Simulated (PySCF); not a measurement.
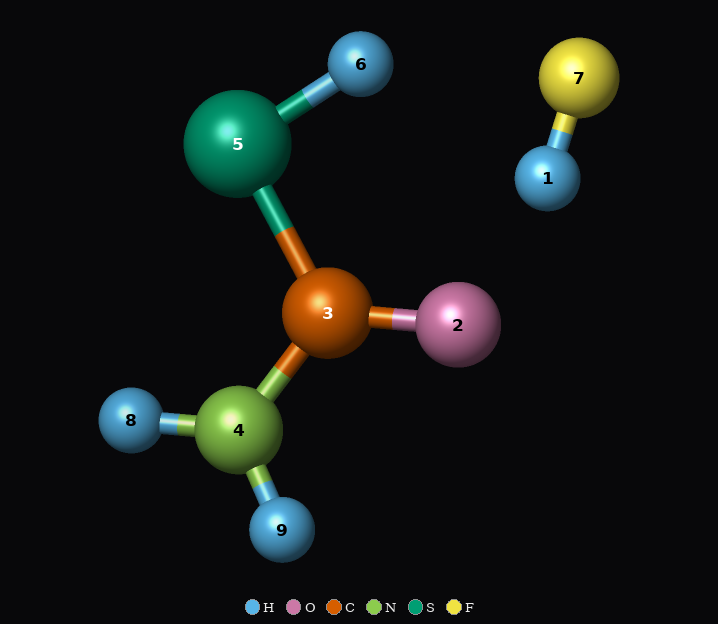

The atoms are numbered. The computed structure is the end point of a PBE0-D4/def2-TZVP optimisation. No frequency run is at hand to confirm it as a minimum.

Question: What is the geometry at N4?

Answer: N4 has 3 neighbours (C3 at 1.34, H8 at 1.00, H9 at 1.01 Å); the arrangement is trigonal planar.

Question: How are the neighbours of atom 3 arranged?

Answer: C3 has 3 neighbours (O2 at 1.22, N4 at 1.34, S5 at 1.77 Å); the arrangement is trigonal planar.

Question: Describe the coordination of atom 5.

Answer: S5 has 2 neighbours (C3 at 1.77, H6 at 1.35 Å); the arrangement is bent.

The PBE0-D4/def2-TZVP run behind this (9 atoms in its input) took 2.7 min of wall time on 4 threads of Arm Neoverse V1. The host was shared, so the time is rough.
